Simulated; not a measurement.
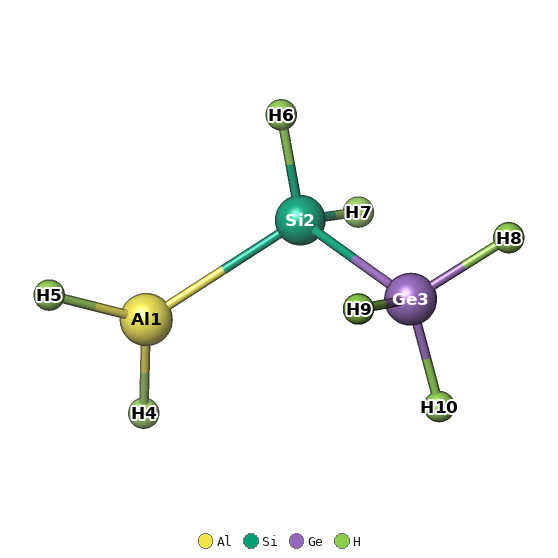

The computed structure is the end point of a PBE-D4/def2-SVP optimisation. No frequency run is at hand to confirm it as a minimum.

Which atoms are bonded, and how long are the bonds?

```tsv
bond	length (Å)
Al1–Si2	2.452
Al1–H4	1.605
Al1–H5	1.604
Si2–Ge3	2.406
Si2–H6	1.510
Si2–H7	1.511
Ge3–H8	1.553
Ge3–H9	1.554
Ge3–H10	1.553
```

A run of the calculation behind this (10 atoms in its input) took 31 s of wall time on 2 threads of Arm Neoverse V2. The host was shared, so the time is rough. The program was a development build.
